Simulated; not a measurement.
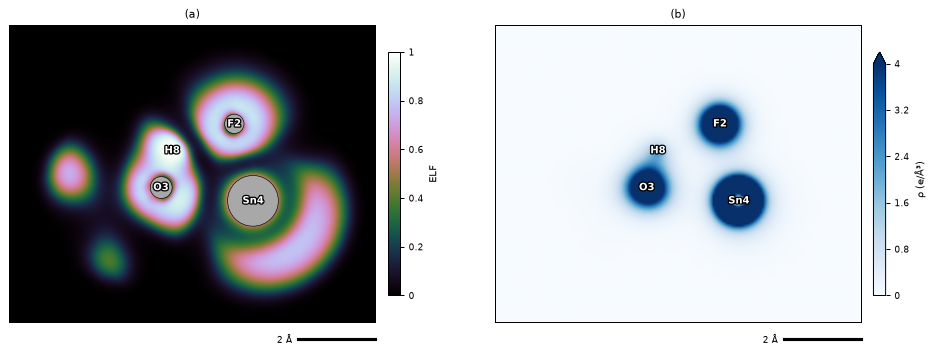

The picture shows: CH$_{5}$FOSn (SMILES C[OH+][SnH-][F]). (a) electron localisation function; (b) electron density on the plane of atoms Sn4, O3 and H8. Grey discs cover the atomic cores in the ELF map.

Geometry: B3LYP-D3(BJ)/def2-SVP; core potentials replace the inner electrons of Sn.

Computed with isolated molecule in a Gaussian basis; Kohn-Sham density functional theory, functional PBE0.

```csv
atom,x (Å),y (Å),z (Å)
C,-1.2332,-0.1890,-0.5952
F,1.0384,-0.2710,-3.2845
O,0.1245,-0.4127,-0.9647
Sn,1.5207,1.2324,-1.9909
H,-1.7672,0.4076,-1.3535
H,-1.2369,0.3610,0.3559
H,-1.7505,-1.1507,-0.4453
H,0.1793,-0.8187,-1.8650
H,-0.0087,2.1512,-2.3038
```

**Read the bonding off the picture.**

Atoms in the plane: F, O, Sn and H. Sn–F (2.04 Å): the density is about 0.62 e/Å³ at the midpoint; the ELF is about 0.15 at the midpoint. Sn–O (2.39 Å): ρ at the midpoint is about 0.31 e/Å³; the ELF is about 0.15 at the midpoint. O–H (0.99 Å): the density is about 3.7 e/Å³ at the midpoint; the ELF climbs to about 1 towards the hydrogen, as it does in any bond to H: an ordinary covalent bond to hydrogen. The ELF also peaks beside F2, away from the bonds: lone-pair regions.

Timing: the run behind this (9 atoms in its input) needed 33 s on one thread of AMD EPYC (Zen 3). The command was `dft run input.yaml --threads 1 --pin off --max-ram 2610MiB --events-out events.jsonl --progress --plain --runs-dir runs`. The host was shared, and the program was a development build.
